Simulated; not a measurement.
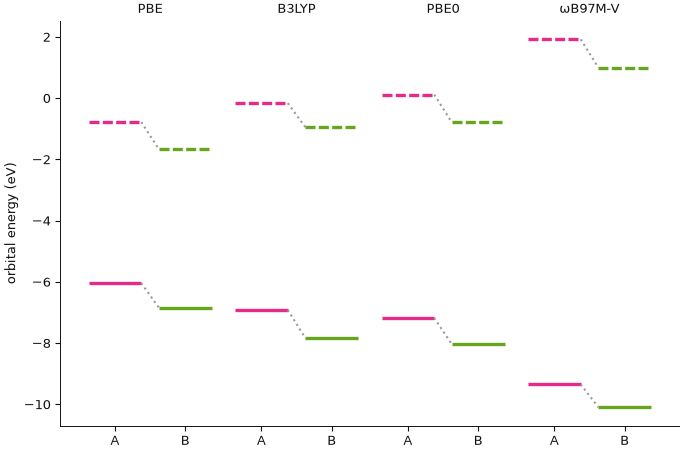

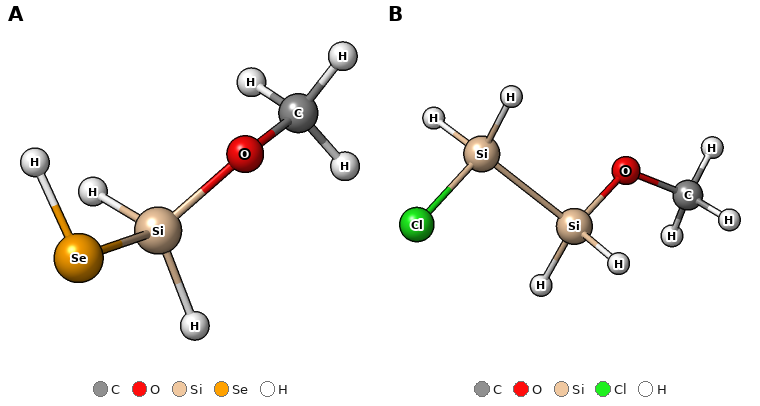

One change: A, CH₆OSeSi (SMILES CO[SiH2][SeH]), becomes B, CH₇ClOSi₂ (SMILES CO[SiH2][SiH2]Cl). SeH on Si is replaced by SiH₂Cl (bound through Si). HOMO (solid) and LUMO (dashed) computed in def2-TZVPP at PBE0-D4/def2-TZVP geometries, both minima by their frequencies, gas phase. Empty levels above zero depend strongly on the basis.

Q: What does the change do to HOMO and LUMO?

A: PBE: the HOMO falls by 0.80 eV, the LUMO falls by 0.89 eV, and the separation goes from 5.26 to 5.17 eV. B3LYP: the HOMO falls by 0.91 eV, the LUMO falls by 0.78 eV, and the separation goes from 6.76 to 6.89 eV. PBE0: the HOMO falls by 0.86 eV, the LUMO falls by 0.90 eV, and the separation goes from 7.29 to 7.25 eV. ωB97M-V: the HOMO falls by 0.75 eV, the LUMO falls by 0.92 eV, and the separation goes from 11.27 to 11.09 eV.

Q: Do the functionals agree on the effect?

A: They agree on the direction for both levels; the HOMO shift lies between −0.91 and −0.75 eV and the LUMO shift between −0.92 and −0.78 eV, while the separations themselves differ by up to 6.0 eV between functionals.

Note: one conformer of each flexible molecule.
